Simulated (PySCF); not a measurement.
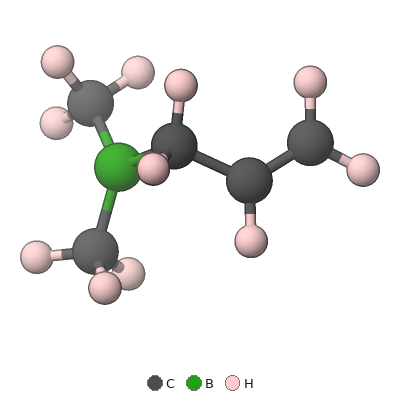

Geometry used (C₅H₁₁B, SMILES C=CCB(C)C).

Vertical TDDFT excitations, PBE0/def2-SVPD, PySCF, at a GFN2-xTB geometry (no frequency check), gas phase.

Q: Where does it absorb, and how strongly?

A: The lowest singlet lies at 5.32 eV (233 nm, f = 0.048); the brightest of the first 8 is S5 at 7.19 eV (172 nm), f = 0.266, mainly HOMO → LUMO+2 (77 %). No singlet lies below 3.1 eV (beyond 400 nm), so at this level no vertical transition falls in the visible.


| state | E (eV) | λ (nm) | f | main character |
| --- | --- | --- | --- | --- |
| S1 | 5.32 | 233 | 0.048 | HOMO → LUMO (92 %) |
| S2 | 6.33 | 196 | 0.000 | HOMO−1 → LUMO (96 %) |
| S3 | 6.58 | 189 | 0.004 | HOMO → LUMO+1 (91 %) |
| S4 | 6.94 | 179 | 0.003 | HOMO−2 → LUMO (86 %) |
| S5 | 7.19 | 172 | 0.266 | HOMO → LUMO+2 (77 %) |
| S6 | 7.39 | 168 | 0.001 | HOMO → LUMO+3 (93 %) |
| S7 | 7.48 | 166 | 0.046 | HOMO → LUMO+4 (93 %) |
| S8 | 7.75 | 160 | 0.015 | HOMO−3 → LUMO (81 %) |

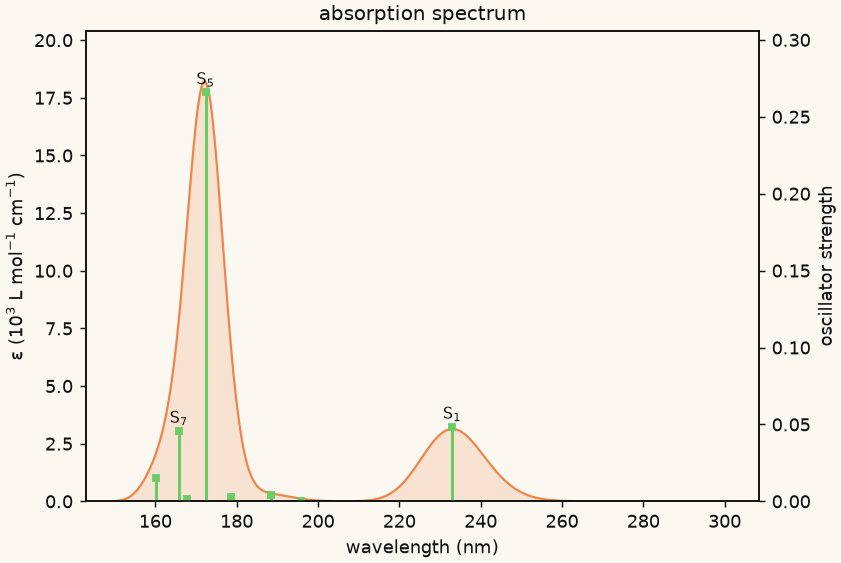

Only the first 8 singlet excitations are included; each is broadened by a Gaussian of 1/e half-width 0.25 eV. Sticks give oscillator strengths (right axis).

Known limits of this run: states above the negative HOMO energy depend on the basis; the tight-binding geometry is rougher than a DFT one and adds to the error; one conformer of a flexible molecule; core orbitals are frozen in the response.

Run time: the TDDFT PBE0/def2-SVPD run behind this (17 atoms in its input) needed 21 s of wall time on one thread (processor not recorded).
